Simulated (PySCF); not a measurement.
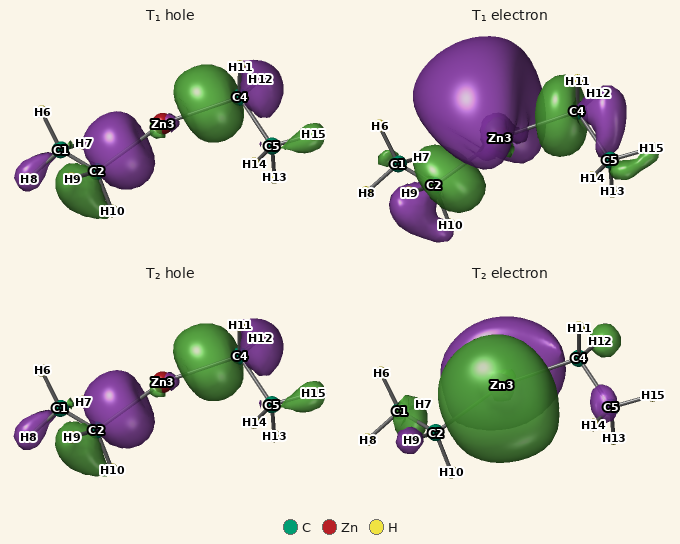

*C4H10Zn, SMILES `CC[Zn]CC`. Leading natural transition orbitals (TDA triplet states).*

Computed with PySCF, M06-2X/def2-SVP, geometry: GFN2-xTB. No frequency check shows the geometry to be a minimum. GFN2-xTB bond lengths at metals and heavier atoms can be off by up to 0.1 Å and shapes distorted, which carries into these values. Without diffuse functions Rydberg states are missing, so the states' numbers hold for this basis only.

Cartesian coordinates (Å):

```
C1      -3.0070    0.1279   -0.3488
C2      -1.8425   -0.7053    0.1879
Zn3      0.0159    0.2217    0.1451
C4       2.0375    0.6114   -0.0933
C5       2.7666   -0.7288   -0.2020
H6      -3.1719    1.0149    0.2601
H7      -2.8281    0.4477   -1.3741
H8      -3.9297   -0.4575   -0.3403
H9      -2.0881   -1.0281    1.2013
H10     -1.7654   -1.6165   -0.4112
H11      2.4646    1.1764    0.7353
H12      2.2338    1.1910   -0.9962
H13      2.3975   -1.3155   -1.0435
H14      2.6449   -1.3208    0.7050
H15      3.8373   -0.5731   -0.3535
```

Question: Give the energy and character of each state.

Answer: By state:
- T₁: 4.19 eV (296 nm), spin-forbidden from the singlet ground state, ligand-to-metal charge transfer; the leading pair carries 99 %; hole on C2 and C4 (28 % each) and Zn3 (19 %), electron on Zn3 (55 %) and C2 and C4 (13 % each); their centroids lie 0.6 Å apart.
- T₂: 5.67 eV (219 nm), spin-forbidden from the singlet ground state, ligand-to-metal charge transfer; the leading pair carries 97 %; hole on C2 and C4 (27 % each) and Zn3 (20 %), electron on Zn3 (68 %) and C2 and C4 (6 % each); their centroids lie 0.2 Å apart.

Cost of the run: 7.7 min on 1 thread of Intel(R) Xeon(R) Platinum 8259CL CPU @ 2.50GHz (Skylake/Cascade Lake), on a shared host, peak memory 0.95 GiB.
